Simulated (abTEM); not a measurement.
# MgSc along [001]: contrast against defocus

MgSc (space group Pm3̄m, No. 221), a = 3.593 Å. Simulated picture (abTEM, multislice) for a parallel beam of 300 keV electrons through 22 Å of crystal, with a spherical aberration of −15 µm and a 35 mrad aperture. Underfocus counts as positive. On the right, the intensity at the marked columns in five pictures at separate settings of the focus.

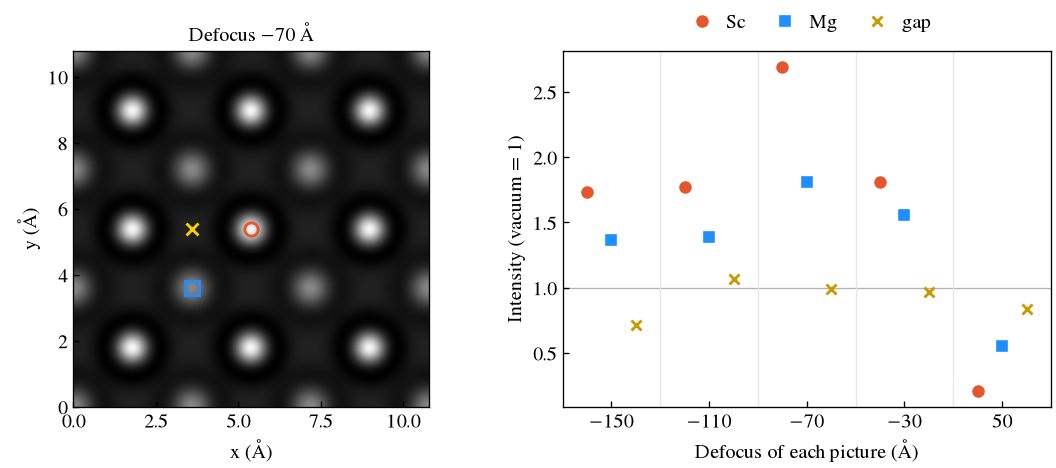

The Sc column is dark at a defocus of 50 Å (0.21 of the vacuum level) and bright at −70 Å (2.69). Whether atoms look dark or bright is a matter of focus, which is why such pictures are read beside a simulation. In the picture shown, the darkest of these places is the gap between the columns (0.99) and the brightest the Sc column (2.69). Whether MgSc takes this structure at room conditions isn't tested here.

Cost of the run (abTEM, HRTEM image, MgSc): 4.8 s of wall time on 1 thread of Arm Neoverse V1, shared host.
